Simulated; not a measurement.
# C₂H₃GaO (SMILES O[C]1=[CH][GaH]1): what the fields show

Input file:

```
crystal:
  periodic: [false, false, false]
  atoms:
    - {symbol: O, position_ang: [-1.628413, 0.776848, -0.130510]}
    - {symbol: C, position_ang: [-0.422959, 0.193869, -0.064523]}
    - {symbol: C, position_ang: [0.351876, -0.021206, 1.031830]}
    - {symbol: Ga, position_ang: [1.215112, -0.678152, -0.502316]}
    - {symbol: H, position_ang: [-1.917674, 0.780299, -1.046998]}
    - {symbol: H, position_ang: [0.206443, 0.209610, 2.083923]}
    - {symbol: H, position_ang: [2.256916, -1.329167, -1.417207]}
basis:
  gaussian: {orbitals: def2-TZVPP}
hamiltonian: {xc: pbe0, dispersion: d4}
output: {orbitals: {seedname: orbitals}}
```

Run with:

```sh
dft run in.yaml --threads 2 --pin off --events-out ev --progress --plain --max-ram 4352MiB
```

Geometry: PBE0-D4/def2-TZVP.

Level of theory: RKS PBE0-D4/def2-TZVPP.

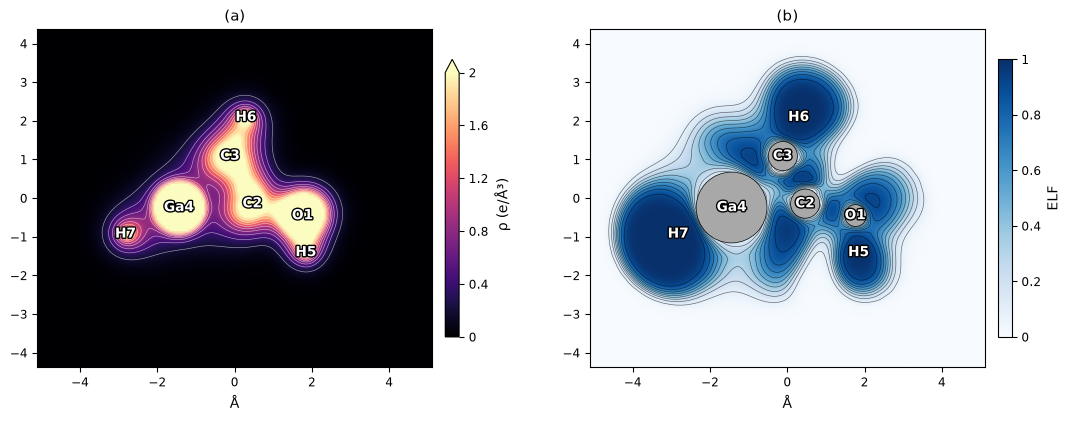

Figure 1. (a) total electron density; (b) ELF on the molecular plane. Grey discs cover the atomic cores in the ELF map.

What does the map show?

Answer.
- Atoms in the plane: O, C, Ga and H.
- C–O (1.34 Å): the density is about 2.4 e/Å³ at the midpoint; the ELF peaks at about 0.90 between the atoms (a shared but strongly polarised pair).
- C–C (1.36 Å): the density is about 2.3 e/Å³ at the midpoint; the ELF peaks at about 0.90 between the atoms: localised, covalent bonding.
- C–Ga (1.88 Å): the density is about 0.82 e/Å³ at the midpoint; the ELF peaks at about 0.70 in the valence shell of C, 0.7 Å from its nucleus, and is about 0.30 at the midpoint.
- O–H (0.96 Å): ρ is about 3.9 e/Å³ halfway; the ELF climbs to about 1 towards the hydrogen, as it does in any bond to H; an ordinary covalent bond to hydrogen.
- C–H (1.09 Å): ρ is about 2 e/Å³ halfway; the ELF climbs to about 1 towards the hydrogen; a covalent bond by its length.
- The ELF also peaks beside O1, away from the bonds: lone-pair regions.

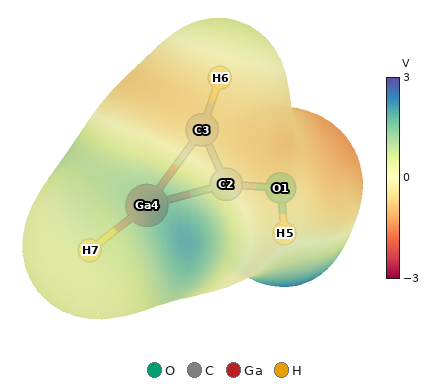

Figure 2. The molecular electrostatic potential painted on the density surface at 0.002 e/bohr³, seen at a tilt; red is negative and blue positive.

Where is the surface potential most negative and most positive?

Answer. The most negative region (about −1.3 V) lies over O1, the most positive (about +2.6 V) over H5. O1 is a likely acceptor of a hydrogen bond.

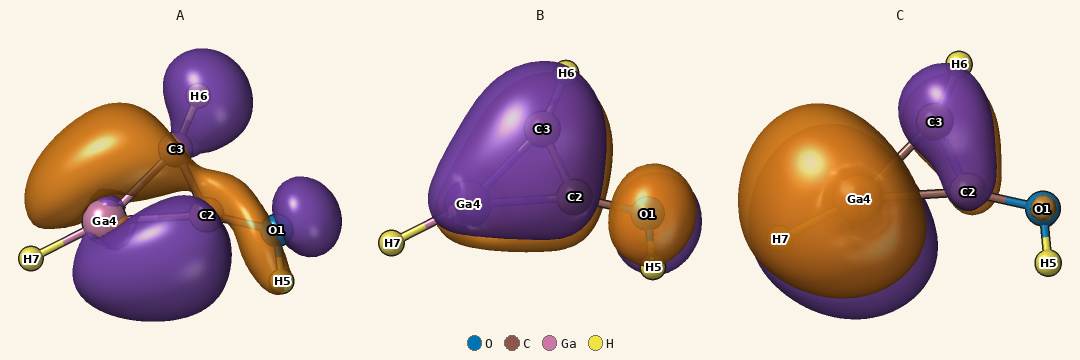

Figure 3. Three frontier orbitals at ±0.08 Å⁻³ᐟ² (orange and purple are the two phases), in no order.

Which picture is the HOMO−1, the HOMO and the LUMO?

Answer. B is the HOMO−1 (−7.14 eV). It lies mainly on C3 (about 40 %), C2 (about 20 %), O1 (about 20 %) and Ga4 (about 15 %); it changes sign across the molecular plane (π type); π-bonding across C2–C3, C2–Ga4 and C3–Ga4; π-antibonding (a node) across O1–C2. A is the HOMO (−6.58 eV). By Hirshfeld shares it lies mainly on Ga4 (about 30 %), C2 (about 30 %), C3 (about 20 %), O1 (about 10 %) and H6 (about 5 %); it is symmetric in the molecular plane (an in-plane orbital: σ, lone-pair or in-plane π type). C is the LUMO (−0.71 eV). Its weight (Hirshfeld) is mainly on Ga4 (about 75 %), C3 (about 10 %) and H7 (about 5 %); it changes sign across the molecular plane (π type).

What is the HOMO–LUMO gap?

Answer. 5.87 eV between the orbital energies.

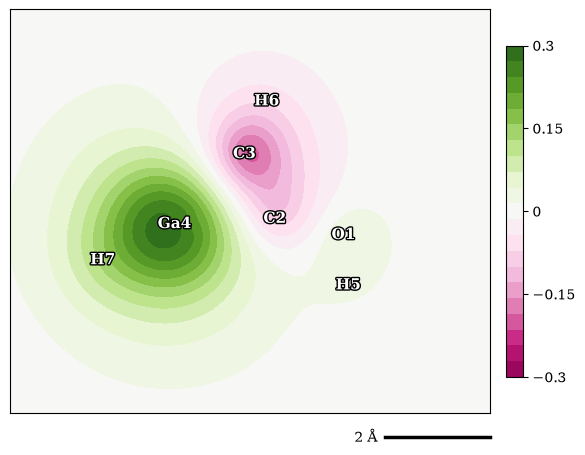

Figure 4. The LUMO on a plane 0.8 Å above the molecular plane (values in Å⁻³ᐟ²; the overall sign is arbitrary).

Where does this orbital lie, and at what energy?

Answer. It lies mainly on Ga4 (about 75 %), C3 (about 10 %) and H7 (about 5 %); it changes sign across the molecular plane (π type). Its energy is −0.71 eV.

The PBE0-D4/def2-TZVPP single point behind this (7 atoms in its input) took 3.3 s of wall time on 2 threads of Arm Neoverse V1. The host was shared, so the time is rough. The program was a development build.
